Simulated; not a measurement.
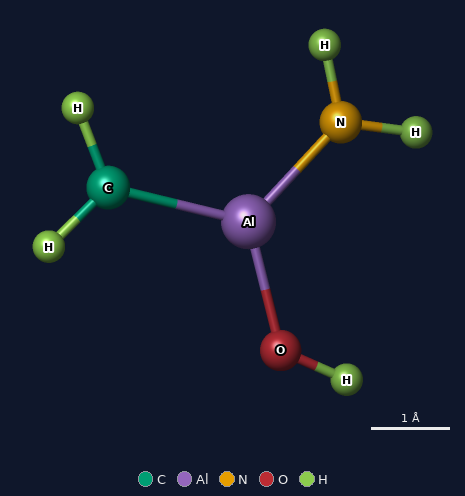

*The structure as given in the input (ball-and-stick view, seen at a tilt). Sticks mark near contacts.*

Bond lengths as drawn: Al–C 1.92 Å, Al–N 1.77 Å, Al–O 1.71 Å, C–H 1.10 Å, H–N 1.01 Å and H–O 0.96 Å.

# Single-point calculation of CH$_{5}$AlNO

CH$_{5}$AlNO, multiplicity 2, computed with CCSD(T)/def2-SVP, UHF.

The geometry was optimised with PBE0/def2-SVP.

## Input file
```yaml
crystal:
  periodic: [false, false, false]
  atoms:
    - symbol: C
      position_ang: [-1.077230, 1.167344, -0.216082]
    - symbol: Al
      position_ang: [0.451657, 0.004351, -0.241492]
    - symbol: N
      position_ang: [0.536081, -1.412894, 0.823779]
    - symbol: O
      position_ang: [1.717433, 0.384245, -1.321307]
    - symbol: H
      position_ang: [-1.171875, 2.051247, -0.860485]
    - symbol: H
      position_ang: [-1.952737, 1.035061, 0.433592]
    - symbol: H
      position_ang: [-0.194200, -1.672026, 1.477521]
    - symbol: H
      position_ang: [1.295268, -2.081261, 0.882556]
    - symbol: H
      position_ang: [2.536604, -0.092968, -1.449682]
basis:
  gaussian:
    orbitals: def2-SVP
magnetization:
  spin_polarized: true
  initial_magnetization: 1
correlation:
  method: ccsd_t
  frozen_orbitals: {Al: 5, C: 1, H: 0, "N": 1, O: 1}
scf:
  omitted_lower_state_checks: [cluster_reference, increment]
```

Run on 1 thread of Arm Neoverse V2, 128 GiB of memory available, shared host.

Launch command:
```bash
dft run input.yaml --threads 1 --pin off --max-ram 3480MiB --events-out events.jsonl --progress --plain --runs-dir runs
```

## Output
```
Functional definition: HF
  name "HF"
  exchange = exact_x
  correlation = 0
these checks for a lower state are left out or cut short: cluster_reference, increment
839 factors; integrals over basis functions are off by at most 1.3e-3 eV
mean field evaluation 1: about -11202.8516 eV, gradient 3.3e1 eV
mean field evaluation 2: about -11202.8576 eV, gradient 3.3e1 eV
mean field evaluation 4: about -11207.3181 eV, gradient 2.2e0 eV
mean field evaluation 8: about -11207.3588 eV, gradient 1.6e-1 eV
mean field -11207.35940465 eV, -411.8628614999 hartree, gradient 2.2e-6 eV, S^2 0.758628; 0 other end points of the search recorded, 0 dependent functions left out
8 core orbitals not correlated: weight in the atoms' cores, before any rotation towards them, 1.000 or more for the frozen orbitals, at most 0.000 for the correlated occupied ones
reference -11207.35940465 eV, -411.8628614999 hartree; 12, 11 occupied and 65, 66 virtual orbitals, 839 factors
second order -14.51481559 eV of doubles, -0.00000000 eV of singles
cycle   1  -15.08661172 eV  change   -5.7e-1 eV  update   8.3e-2
cycle   2  -15.42672250 eV  change   -3.4e-1 eV  update   2.6e-2
cycle   3  -15.52730867 eV  change   -1.0e-1 eV  update   1.5e-2
cycle   4  -15.52796705 eV  change   -6.6e-4 eV  update   4.4e-3
cycle   5  -15.52568488 eV  change    2.3e-3 eV  update   2.1e-3
cycle   6  -15.52591356 eV  change   -2.3e-4 eV  update   8.5e-4
cycle   7  -15.52600193 eV  change   -8.8e-5 eV  update   3.6e-4
cycle   8  -15.52606792 eV  change   -6.6e-5 eV  update   1.5e-4
cycle   9  -15.52609334 eV  change   -2.5e-5 eV  update   6.2e-5
cycle  10  -15.52606569 eV  change    2.8e-5 eV  update   3.0e-5
cycle  11  -15.52607107 eV  change   -5.4e-6 eV  update   1.3e-5
perturbative correction -0.34559810 eV, -0.0127004960 hartree
Total energy: -11223.23107382 eV, -412.4461345836 hartree
Checks for a lower state left out: cluster_reference, increment
```

## Results in brief

| quantity | value |
| --- | --- |
| outcome | converged |
| total energy | −412.446135 hartree |
| SCF energy | −411.862861 hartree |
| MP2 energy | −412.396271 hartree |
| CCSD energy | −412.433434 hartree |
| correlation energy | −0.583273 hartree |
| (T) correction | −0.012700 hartree |
| basis functions | 85 |
| T1 diagnostic | 0.013 |
| ⟨S²⟩ | 0.759 |
| SCF solution under orbital rotations | stable |
| wall time | 22 s |
| peak memory | 0.52 GiB |
